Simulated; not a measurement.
Molecular dynamics of Cs₄Y₂Au₄H₂C (part 1 of 4)

- system: Cs₄Y₂Au₄H₂C (interface cell, 13 atoms in the cell)
- method: DFT with PBE, PAW plane waves, no spin polarisation

The structure is a generated stack of layers. Figures and captions count atoms from 1; the log counts them from 0 in places.

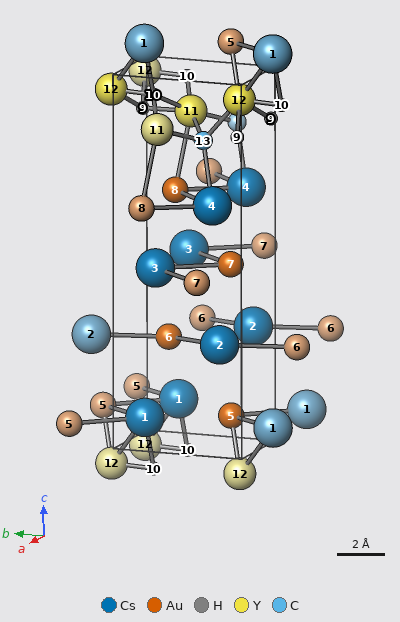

Fig. 1: The input geometry (ball-and-stick view of the cell of the calculation, seen slightly off an axis; neighbours outside the cell are drawn fainter; atoms are numbered from 1 in the order of the input).

The input
```yaml
crystal:
  lattice:
    - [3.937682, 0.003038, 0.005234]
    - [-0.004614, -5.976038, -0.017124]
    - [0.02216, 0.04774, 16.600002]
  atoms:
    - { symbol: Cs, position: [0.058921, 0.739124, 0.09375] }
    - { symbol: Cs, position: [0.970796, 0.178621, 0.299272] }
    - { symbol: Cs, position: [0.041265, 0.660202, 0.494798] }
    - { symbol: Cs, position: [0.011451, 0.223152, 0.671584] }
    - { symbol: Au, position: [0.596635, 0.186515, 0.091332] }
    - { symbol: Au, position: [0.55299, 0.685323, 0.286256] }
    - { symbol: Au, position: [0.494289, 0.217632, 0.489915] }
    - { symbol: Au, position: [0.578638, 0.626442, 0.681751] }
    - { symbol: H, position: [0.308333, 0.949859, 0.877751] }
    - { symbol: H, position: [0.837589, 0.727737, 0.94636] }
    - { symbol: "Y", position: [0.353057, 0.562496, 0.883152] }
    - { symbol: "Y", position: [0.843837, 0.054847, 0.951824] }
    - { symbol: C, position: [0.868072, 0.330946, 0.83599] }
kpoints:
  mp_grid: { grid: [4, 3, 1] }
magnetization:
  spin_polarized: false
scf:
  occupations: { method: fermi_dirac, width: 0.05 }
hamiltonian:
  pseudopotentials: { kind: paw }
  xc: pbe
basis:
  ecutwfc: 420
md:
  timestep: 0.25
  n_steps: 40
  ensemble: npt_langevin
  temperature: 300.0
  initial_velocities: maxwell_boltzmann
  seed: 34123
  pressure: 0.0
```

Machine: 2 threads of Intel Xeon @ 2.90GHz (Ice Lake), 128 GiB of memory available, shared host.

Launch command:
```bash
dft run input.yaml --threads 2 --pin off --max-ram 2560MiB --backend cpu --events-out ev --progress --plain --runs-dir out
```

Output
```
Warning: md: disabling space-group detection — thermal motion breaks the input geometry's symmetry, so no spatial operation reduces the k-mesh or symmetrises the density; time reversal is kept, so that k and −k are solved as one point where they differ and the mesh holds both, and exact exchange and, on two spinor components, a DFT+U term hold to it where the run has them: on two components no moment then forms, and a state that bears one, which a typed moment (crystal.atoms[].spin; refused beside efield: under a hybrid functional) reaches, can lie lower, under hf by electronvolts; crystal.symmetry.detect: false (a key that needs symmetry detection or time reversal refuses this as the deck is read) with time_reversal: false beside it drops time reversal too
Engine: dft, x86_64-unknown-linux-gnu
Pseudopotentials: kind: paw
Pseudopotential: Cs, paw, valence charge 9, recommended cutoff 420 eV (normal), Cs.paw
Pseudopotential: Au, paw, valence charge 19, recommended cutoff 420 eV (normal), Au.paw
Pseudopotential: H, paw, valence charge 1, recommended cutoff 420 eV (normal), H.paw
Pseudopotential: Y, paw, valence charge 11, recommended cutoff 420 eV (normal), Y.paw
Pseudopotential: C, paw, valence charge 4, recommended cutoff 420 eV (normal), C.paw
Functional definition: PBE
  parameter kappa = 0.804
  parameter beta = 0.06672455060314922
  exchange = pbe_x(kappa = kappa, mu = beta*pi^2/3)
  correlation = pbe_c(beta = beta)
Crystal: 13 atoms, lattice volume = 390.623 Å³
Basis set: ecut = 420 eV (smoothed over ±3.0 %; plane waves to 437.0 eV, density to 1747.9 eV), 8117 PW (Γ), exchange–correlation on 54×90×240 points (8 copies of the dense FFT grid, shifted against one another)
Bands: 84, of which v1, the nominal top of the filled ones, is band 70 counted from 1 (69 counted from 0)
Symmetry: 1 space group operations
k-points: 7 of 12 (time reversal used)
Non-local potential: Cs, projectors of the file, l = 0: 3, l = 1: 2, l = 2: 2, l = 3: 2
Non-local potential: Au, projectors of the file, l = 0: 3, l = 1: 2, l = 2: 2, l = 3: 1
Non-local potential: H, projectors of the file, l = 0: 2, l = 1: 1
Non-local potential: Y, projectors of the file, l = 0: 3, l = 1: 2, l = 2: 2, l = 3: 1
Non-local potential: C, projectors of the file, l = 0: 2, l = 1: 2, l = 2: 1
PAW form: soft (Blöchl's): semilocal exchange-correlation on the pseudo side does not see the compensation charge
PAW one-centre angular grid: Cs, 194 points (default); XC on 64 Gauss nodes
PAW one-centre angular grid: Au, 590 points (default); XC on 64 Gauss nodes
PAW one-centre angular grid: H, 110 points (default); XC on 64 Gauss nodes
PAW one-centre angular grid: Y, 590 points (default); XC on 64 Gauss nodes
PAW one-centre angular grid: C, 110 points (default); XC on 64 Gauss nodes
Initial density: superposition of atomic densities (neutral atoms: chi_scale 0, normalization atom), corrected by the library's trained network
Initial wavefunctions: pseudopotential atomic-orbital guess
Functional: x = pbe(κ = 0.804, μ = 0.2195149727645171), c = pbe(β = 0.06672455060314922)
SCF iter   1: F=—  HF=-83259.272721 eV  |F-HF|=—  |Δ(HF+E_count)|=         —  Δρ=5.07e-3  dr2=2.66e-1  ethr=1.77e-3  ⟨swp⟩=7.3  Hψ=2406  notcnv=0  defer=11
preconditioner: auto → LDOS  [metal: Δε(μ)=0.126 eV  Ē_g=6.986 eV  σ=0.050 eV  W_gap=0.44  n_scr=90 (ndim 8)  ℏωp=17.2 eV  f_vac=0.025  D(μ)=6.82/eV (n_scr^D=32)  β→1.0]
SCF iter   2: F=—  HF=-83259.261021 eV  |F-HF|=—  |Δ(HF+E_count)|=   1.17e-2  Δρ=4.39e-3  dr2=2.20e-1  ethr=1.90e-4  ⟨swp⟩=3.0  Hψ=981  notcnv=0  defer=30
SCF iter   3: F=—  HF=-83259.240127 eV  |F-HF|=—  |Δ(HF+E_count)|=   2.09e-2  Δρ=1.77e-3  dr2=3.41e-2  ethr=1.57e-4  ⟨swp⟩=2.0  Hψ=827  notcnv=0  defer=30
SCF iter   4: F=—  HF=-83259.237942 eV  |F-HF|=—  |Δ(HF+E_count)|=   2.19e-3  Δρ=9.39e-4  dr2=4.64e-3  ethr=2.44e-5  ⟨swp⟩=2.1  Hψ=1077  notcnv=0  defer=29
SCF iter   5: F=—  HF=-83259.237085 eV  |F-HF|=—  |Δ(HF+E_count)|=   8.57e-4  Δρ=3.33e-4  dr2=7.76e-4  ethr=3.31e-6  ⟨swp⟩=2.0  Hψ=957  notcnv=0  defer=29
SCF iter   6: F=—  HF=-83259.237098 eV  |F-HF|=—  |Δ(HF+E_count)|=   1.32e-5  Δρ=1.76e-4  dr2=2.21e-4  ethr=5.54e-7  ⟨swp⟩=2.0  Hψ=795  notcnv=0  defer=29
SCF iter   7: F=—  HF=-83259.237103 eV  |F-HF|=—  |Δ(HF+E_count)|=   4.78e-6  Δρ=7.36e-5  dr2=3.95e-5  ethr=1.58e-7  ⟨swp⟩=2.0  Hψ=800  notcnv=0  defer=29
SCF iter   8: F=—  HF=-83259.237107 eV  |F-HF|=—  |Δ(HF+E_count)|=   3.52e-6  Δρ=3.29e-5  dr2=9.80e-6  ethr=2.82e-8  ⟨swp⟩=2.0  Hψ=834  notcnv=0  defer=29
SCF iter   9: F=—  HF=-83259.237201 eV  |F-HF|=—  |Δ(HF+E_count)|=   9.39e-5  Δρ=1.63e-5  dr2=1.98e-6  ethr=7.00e-9  ⟨swp⟩=2.0  Hψ=778  notcnv=0  defer=29
SCF iter  10: F=—  HF=-83259.237201 eV  |F-HF|=—  |Δ(HF+E_count)|=   1.79e-7  Δρ=6.30e-6  dr2=2.98e-7  ethr=1.42e-9  ⟨swp⟩=2.0  Hψ=791  notcnv=0  defer=29
SCF iter  11: F=—  HF=-83259.237201 eV  |F-HF|=—  |Δ(HF+E_count)|=   5.22e-8  Δρ=3.01e-6  dr2=7.51e-8  ethr=2.13e-10  ⟨swp⟩=2.0  Hψ=904  notcnv=0  defer=29
SCF iter  12: F=—  HF=-83259.237201 eV  |F-HF|=—  |Δ(HF+E_count)|=   1.07e-8  Δρ=1.38e-6  dr2=1.35e-8  ethr=5.37e-11  ⟨swp⟩=2.0  Hψ=851  notcnv=0  defer=29
SCF iter  13: F=-83259.237201 eV  HF=-83259.237201 eV  |F-HF|=8.59e-10  |Δ(HF+E_count)|=   5.50e-9  Δρ=5.54e-7  dr2=2.53e-9  ethr=9.29e-12  ⟨swp⟩=4.0  Hψ=1932  notcnv=0
SCF 1 converged in 13 iterations: F = -83259.237201 eV  dr2 = 2.53e-9
  greatest PAW one-centre occupation: 1.000 electrons in one spin orbital (limit 2), on the Au atom at site 4 (counted from 0), in its partial waves of l = 0
md step     0: t =     0.00 fs  T =   276.9 K  F+E_penalty+E_count = -83259.23720084 eV  E_kin = 0.465336 eV  conserved = -83258.92614291 eV  P_inst = 1.4315 GPa  V = 390.6227 Å³  selection 1  (13 SCF iters)
Crystal: 13 atoms, lattice volume = 390.628 Å³
Initial density: handed on by an earlier stage of this run
Initial wavefunctions: those handed on with the density
iter 1 solved again at ethr=1.82e-7 eV; its pass at ethr=3.10e-3 eV (dr2=2.55e-4 eV) is discarded
SCF iter   1: F=—  HF=-83259.241348 eV  |F-HF|=—  |Δ(HF+E_count)|=         —  Δρ=1.48e-4  dr2=2.23e-4  ethr=1.82e-7  ⟨swp⟩=3.0  Hψ=2303  notcnv=0
preconditioner: auto → LDOS  [metal: Δε(μ)=0.065 eV  Ē_g=6.915 eV  σ=0.050 eV  W_gap=0.31  n_scr=90 (ndim 8)  ℏωp=17.2 eV  f_vac=0.025  D(μ)=6.51/eV (n_scr^D=28)  β→1.0]
SCF iter   2: F=—  HF=-83259.241347 eV  |F-HF|=—  |Δ(HF+E_count)|=   1.29e-6  Δρ=6.88e-5  dr2=5.56e-5  ethr=1.59e-7  ⟨swp⟩=2.0  Hψ=829  notcnv=0
SCF iter   3: F=—  HF=-83259.241302 eV  |F-HF|=—  |Δ(HF+E_count)|=   4.53e-5  Δρ=3.66e-5  dr2=2.03e-5  ethr=3.97e-8  ⟨swp⟩=2.0  Hψ=985  notcnv=0
SCF iter   4: F=—  HF=-83259.241315 eV  |F-HF|=—  |Δ(HF+E_count)|=   1.35e-5  Δρ=1.26e-5  dr2=2.97e-6  ethr=1.45e-8  ⟨swp⟩=2.0  Hψ=708  notcnv=0
SCF iter   5: F=—  HF=-83259.241412 eV  |F-HF|=—  |Δ(HF+E_count)|=   9.69e-5  Δρ=7.50e-6  dr2=5.87e-7  ethr=2.12e-9  ⟨swp⟩=2.0  Hψ=773  notcnv=0
SCF iter   6: F=—  HF=-83259.241412 eV  |F-HF|=—  |Δ(HF+E_count)|=   9.26e-8  Δρ=2.64e-6  dr2=5.58e-8  ethr=4.19e-10  ⟨swp⟩=2.0  Hψ=812  notcnv=0
SCF iter   7: F=-83259.241412 eV  HF=-83259.241412 eV  |F-HF|=5.40e-9  |Δ(HF+E_count)|=  4.37e-11  Δρ=1.32e-6  dr2=1.22e-8  ethr=9.29e-12  ⟨swp⟩=4.1  Hψ=1969  notcnv=0
SCF 2 converged in 7 iterations: F = -83259.241412 eV  dr2 = 1.22e-8
md step     1: t =     0.25 fs  T =   270.3 K  F+E_penalty+E_count = -83259.24141210 eV  E_kin = 0.454145 eV  conserved = -83258.92614503 eV  P_inst = 1.4286 GPa  V = 390.6281 Å³  selection 1  (7 SCF iters)
[... from here on the SCF iterations and repeated set-up lines of each step are left out, up to the last step ...]
SCF 3 converged in 8 iterations: F = -83259.247883 eV  dr2 = 4.11e-9
md step     2: t =     0.50 fs  T =   271.7 K  F+E_penalty+E_count = -83259.24788268 eV  E_kin = 0.456523 eV  conserved = -83258.92614834 eV  P_inst = 1.4271 GPa  V = 390.6511 Å³  selection 1  (8 SCF iters)
SCF 4 converged in 8 iterations: F = -83259.256508 eV  dr2 = 3.92e-9
md step     3: t =     0.75 fs  T =   283.9 K  F+E_penalty+E_count = -83259.25650813 eV  E_kin = 0.477099 eV  conserved = -83258.92615263 eV  P_inst = 1.4293 GPa  V = 390.6793 Å³  selection 1  (8 SCF iters)
SCF 5 converged in 8 iterations: F = -83259.267147 eV  dr2 = 3.95e-9
md step     4: t =     1.00 fs  T =   280.0 K  F+E_penalty+E_count = -83259.26714717 eV  E_kin = 0.470479 eV  conserved = -83258.92615692 eV  P_inst = 1.4236 GPa  V = 390.7062 Å³  selection 1  (8 SCF iters)
SCF 6 converged in 5 iterations: F = -83259.279668 eV  dr2 = 2.92e-9
md step     5: t =     1.25 fs  T =   292.9 K  F+E_penalty+E_count = -83259.27966784 eV  E_kin = 0.492101 eV  conserved = -83258.92615990 eV  P_inst = 1.4249 GPa  V = 390.7409 Å³  selection 1  (5 SCF iters)
SCF 7 converged in 5 iterations: F = -83259.293880 eV  dr2 = 2.61e-9
md step     6: t =     1.50 fs  T =   295.5 K  F+E_penalty+E_count = -83259.29388001 eV  E_kin = 0.496472 eV  conserved = -83258.92616511 eV  P_inst = 1.4209 GPa  V = 390.7792 Å³  selection 1  (5 SCF iters)
SCF 8 converged in 5 iterations: F = -83259.309290 eV  dr2 = 2.94e-9
md step     7: t =     1.75 fs  T =   297.2 K  F+E_penalty+E_count = -83259.30928955 eV  E_kin = 0.499400 eV  conserved = -83258.92616898 eV  P_inst = 1.4152 GPa  V = 390.8243 Å³  selection 1  (5 SCF iters)
SCF 9 converged in 4 iterations: F = -83259.325953 eV  dr2 = 8.36e-9
md step     8: t =     2.00 fs  T =   299.9 K  F+E_penalty+E_count = -83259.32595344 eV  E_kin = 0.503914 eV  conserved = -83258.92617794 eV  P_inst = 1.4086 GPa  V = 390.8767 Å³  selection 1  (4 SCF iters)
SCF 10 converged in 4 iterations: F = -83259.343922 eV  dr2 = 7.12e-9
md step     9: t =     2.25 fs  T =   311.1 K  F+E_penalty+E_count = -83259.34392244 eV  E_kin = 0.522848 eV  conserved = -83258.92618597 eV  P_inst = 1.4043 GPa  V = 390.9402 Å³  selection 1  (4 SCF iters)
SCF 11 converged in 8 iterations: F = -83259.362627 eV  dr2 = 7.22e-9
md step    10: t =     2.50 fs  T =   304.2 K  F+E_penalty+E_count = -83259.36262724 eV  E_kin = 0.511202 eV  conserved = -83258.92618948 eV  P_inst = 1.3902 GPa  V = 391.0193 Å³  selection 1  (8 SCF iters)
SCF 12 converged in 5 iterations: F = -83259.382074 eV  dr2 = 5.80e-9
md step    11: t =     2.75 fs  T =   313.4 K  F+E_penalty+E_count = -83259.38207371 eV  E_kin = 0.526616 eV  conserved = -83258.92619755 eV  P_inst = 1.3818 GPa  V = 391.1173 Å³  selection 1  (5 SCF iters)
SCF 13 converged in 4 iterations: F = -83259.402615 eV  dr2 = 3.81e-9
md step    12: t =     3.00 fs  T =   327.3 K  F+E_penalty+E_count = -83259.40261532 eV  E_kin = 0.550036 eV  conserved = -83258.92620343 eV  P_inst = 1.3739 GPa  V = 391.2352 Å³  selection 1  (4 SCF iters)
SCF 14 converged in 5 iterations: F = -83259.423806 eV  dr2 = 4.74e-9
md step    13: t =     3.25 fs  T =   338.7 K  F+E_penalty+E_count = -83259.42380576 eV  E_kin = 0.569216 eV  conserved = -83258.92620359 eV  P_inst = 1.3643 GPa  V = 391.3655 Å³  selection 1  (5 SCF iters)
SCF 15 converged in 5 iterations: F = -83259.445329 eV  dr2 = 1.77e-9
md step    14: t =     3.50 fs  T =   349.5 K  F+E_penalty+E_count = -83259.44532946 eV  E_kin = 0.587306 eV  conserved = -83258.92621098 eV  P_inst = 1.3543 GPa  V = 391.5004 Å³  selection 1  (5 SCF iters)
SCF 16 converged in 5 iterations: F = -83259.467385 eV  dr2 = 3.34e-9
md step    15: t =     3.75 fs  T =   354.4 K  F+E_penalty+E_count = -83259.46738542 eV  E_kin = 0.595532 eV  conserved = -83258.92621528 eV  P_inst = 1.3412 GPa  V = 391.6358 Å³  selection 1  (5 SCF iters)
SCF 17 converged in 4 iterations: F = -83259.489790 eV  dr2 = 6.59e-9
md step    16: t =     4.00 fs  T =   368.7 K  F+E_penalty+E_count = -83259.48978976 eV  E_kin = 0.619515 eV  conserved = -83258.92621843 eV  P_inst = 1.3322 GPa  V = 391.7738 Å³  selection 1  (4 SCF iters)
SCF 18 converged in 5 iterations: F = -83259.512603 eV  dr2 = 7.42e-9
md step    17: t =     4.25 fs  T =   386.0 K  F+E_penalty+E_count = -83259.51260312 eV  E_kin = 0.648640 eV  conserved = -83258.92621595 eV  P_inst = 1.3250 GPa  V = 391.9127 Å³  selection 1  (5 SCF iters)
SCF 19 converged in 4 iterations: F = -83259.535833 eV  dr2 = 7.60e-9
md step    18: t =     4.50 fs  T =   390.8 K  F+E_penalty+E_count = -83259.53583313 eV  E_kin = 0.656727 eV  conserved = -83258.92622445 eV  P_inst = 1.3121 GPa  V = 392.0582 Å³  selection 1  (4 SCF iters)
SCF 20 converged in 5 iterations: F = -83259.559378 eV  dr2 = 4.28e-9
md step    19: t =     4.75 fs  T =   401.4 K  F+E_penalty+E_count = -83259.55937761 eV  E_kin = 0.674523 eV  conserved = -83258.92622394 eV  P_inst = 1.3019 GPa  V = 392.2113 Å³  selection 1  (5 SCF iters)
SCF 21 converged in 9 iterations: F = -83259.583132 eV  dr2 = 2.23e-9
md step    20: t =     5.00 fs  T =   410.2 K  F+E_penalty+E_count = -83259.58313234 eV  E_kin = 0.689285 eV  conserved = -83258.92622472 eV  P_inst = 1.2913 GPa  V = 392.3654 Å³  selection 1  (9 SCF iters)
SCF 22 converged in 4 iterations: F = -83259.607130 eV  dr2 = 8.40e-9
md step    21: t =     5.25 fs  T =   421.5 K  F+E_penalty+E_count = -83259.60713023 eV  E_kin = 0.708227 eV  conserved = -83258.92622392 eV  P_inst = 1.2817 GPa  V = 392.5277 Å³  selection 1  (4 SCF iters)
SCF 23 converged in 4 iterations: F = -83259.631486 eV  dr2 = 9.19e-9
md step    22: t =     5.50 fs  T =   438.1 K  F+E_penalty+E_count = -83259.63148564 eV  E_kin = 0.736211 eV  conserved = -83258.92622926 eV  P_inst = 1.2739 GPa  V = 392.7056 Å³  selection 1  (4 SCF iters)
SCF 24 converged in 5 iterations: F = -83259.656226 eV  dr2 = 4.04e-9
md step    23: t =     5.75 fs  T =   463.0 K  F+E_penalty+E_count = -83259.65622618 eV  E_kin = 0.778090 eV  conserved = -83258.92623549 eV  P_inst = 1.2687 GPa  V = 392.9021 Å³  selection 1  (5 SCF iters)
SCF 25 converged in 5 iterations: F = -83259.681320 eV  dr2 = 2.42e-9
md step    24: t =     6.00 fs  T =   471.4 K  F+E_penalty+E_count = -83259.68131975 eV  E_kin = 0.792103 eV  conserved = -83258.92624109 eV  P_inst = 1.2547 GPa  V = 393.1168 Å³  selection 1  (5 SCF iters)
SCF 26 converged in 4 iterations: F = -83259.706228 eV  dr2 = 9.23e-9
md step    25: t =     6.25 fs  T =   484.3 K  F+E_penalty+E_count = -83259.70622836 eV  E_kin = 0.813821 eV  conserved = -83258.92624583 eV  P_inst = 1.2418 GPa  V = 393.3492 Å³  selection 1  (4 SCF iters)
SCF 27 converged in 5 iterations: F = -83259.730923 eV  dr2 = 5.85e-9
md step    26: t =     6.50 fs  T =   486.9 K  F+E_penalty+E_count = -83259.73092342 eV  E_kin = 0.818177 eV  conserved = -83258.92624381 eV  P_inst = 1.2242 GPa  V = 393.5904 Å³  selection 1  (5 SCF iters)
SCF 28 converged in 5 iterations: F = -83259.755870 eV  dr2 = 5.99e-9
md step    27: t =     6.75 fs  T =   497.8 K  F+E_penalty+E_count = -83259.75586952 eV  E_kin = 0.836567 eV  conserved = -83258.92623993 eV  P_inst = 1.2108 GPa  V = 393.8402 Å³  selection 1  (5 SCF iters)
SCF 29 converged in 5 iterations: F = -83259.781069 eV  dr2 = 2.22e-9
md step    28: t =     7.00 fs  T =   508.1 K  F+E_penalty+E_count = -83259.78106927 eV  E_kin = 0.853743 eV  conserved = -83258.92624194 eV  P_inst = 1.1965 GPa  V = 394.1078 Å³  selection 1  (5 SCF iters)
SCF 30 converged in 4 iterations: F = -83259.806261 eV  dr2 = 7.40e-9
md step    29: t =     7.25 fs  T =   513.2 K  F+E_penalty+E_count = -83259.80626118 eV  E_kin = 0.862380 eV  conserved = -83258.92624237 eV  P_inst = 1.1795 GPa  V = 394.3869 Å³  selection 1  (4 SCF iters)
SCF 31 converged in 9 iterations: F = -83259.831325 eV  dr2 = 7.40e-9
md step    30: t =     7.50 fs  T =   523.3 K  F+E_penalty+E_count = -83259.83132451 eV  E_kin = 0.879399 eV  conserved = -83258.92624348 eV  P_inst = 1.1646 GPa  V = 394.6744 Å³  selection 1  (9 SCF iters)
SCF 32 converged in 4 iterations: F = -83259.856608 eV  dr2 = 4.91e-9
md step    31: t =     7.75 fs  T =   551.1 K  F+E_penalty+E_count = -83259.85660836 eV  E_kin = 0.925991 eV  conserved = -83258.92624720 eV  P_inst = 1.1576 GPa  V = 394.9724 Å³  selection 1  (4 SCF iters)
SCF 33 converged in 4 iterations: F = -83259.881959 eV  dr2 = 1.21e-8
md step    32: t =     8.00 fs  T =   557.9 K  F+E_penalty+E_count = -83259.88195862 eV  E_kin = 0.937500 eV  conserved = -83258.92624840 eV  P_inst = 1.1402 GPa  V = 395.2861 Å³  selection 1  (4 SCF iters)
SCF 34 converged in 5 iterations: F = -83259.907137 eV  dr2 = 3.32e-9
md step    33: t =     8.25 fs  T =   566.1 K  F+E_penalty+E_count = -83259.90713719 eV  E_kin = 0.951234 eV  conserved = -83258.92624874 eV  P_inst = 1.1225 GPa  V = 395.6174 Å³  selection 1  (5 SCF iters)
SCF 35 converged in 5 iterations: F = -83259.932312 eV  dr2 = 2.32e-9
md step    34: t =     8.50 fs  T =   580.5 K  F+E_penalty+E_count = -83259.93231241 eV  E_kin = 0.975530 eV  conserved = -83258.92624855 eV  P_inst = 1.1075 GPa  V = 395.9591 Å³  selection 1  (5 SCF iters)
SCF 36 converged in 5 iterations: F = -83259.957353 eV  dr2 = 8.49e-9
md step    35: t =     8.75 fs  T =   586.8 K  F+E_penalty+E_count = -83259.95735334 eV  E_kin = 0.986046 eV  conserved = -83258.92624511 eV  P_inst = 1.0894 GPa  V = 396.3003 Å³  selection 1  (5 SCF iters)
SCF 37 converged in 10 iterations: F = -83259.982476 eV  dr2 = 9.74e-9
md step    36: t =     9.00 fs  T =   611.4 K  F+E_penalty+E_count = -83259.98247583 eV  E_kin = 1.027427 eV  conserved = -83258.92625063 eV  P_inst = 1.0806 GPa  V = 396.6325 Å³  selection 1  (10 SCF iters)
SCF 38 converged in 9 iterations: F = -83260.007759 eV  dr2 = 3.31e-9
md step    37: t =     9.25 fs  T =   625.7 K  F+E_penalty+E_count = -83260.00775868 eV  E_kin = 1.051344 eV  conserved = -83258.92625066 eV  P_inst = 1.0683 GPa  V = 396.9532 Å³  selection 1  (9 SCF iters)
SCF 39 converged in 8 iterations: F = -83260.032861 eV  dr2 = 3.59e-9
md step    38: t =     9.50 fs  T =   628.7 K  F+E_penalty+E_count = -83260.03286124 eV  E_kin = 1.056388 eV  conserved = -83258.92624878 eV  P_inst = 1.0516 GPa  V = 397.2713 Å³  selection 1  (8 SCF iters)
SCF 40 converged in 5 iterations: F = -83260.058022 eV  dr2 = 2.93e-9
md step    39: t =     9.75 fs  T =   650.0 K  F+E_penalty+E_count = -83260.05802203 eV  E_kin = 1.092171 eV  conserved = -83258.92624537 eV  P_inst = 1.0430 GPa  V = 397.6008 Å³  selection 1  (5 SCF iters)
Crystal: 13 atoms, lattice volume = 397.944 Å³
Basis set: ecut = 420 eV (smoothed over ±3.0 %; plane waves to 437.0 eV, density to 1747.9 eV), 8261 PW (Γ), exchange–correlation on 54×90×240 points (8 copies of the dense FFT grid, shifted against one another)
iter 1 solved again at ethr=5.51e-7 eV; its pass at ethr=3.10e-3 eV (dr2=7.71e-4 eV) is discarded
```

Run time: the run behind this (13 atoms in its input) took 5.3 min (wall time) on 2 threads of Intel Xeon Platinum 8375C (Ice Lake). The machine was shared, so the time is rough. The program was a development build.
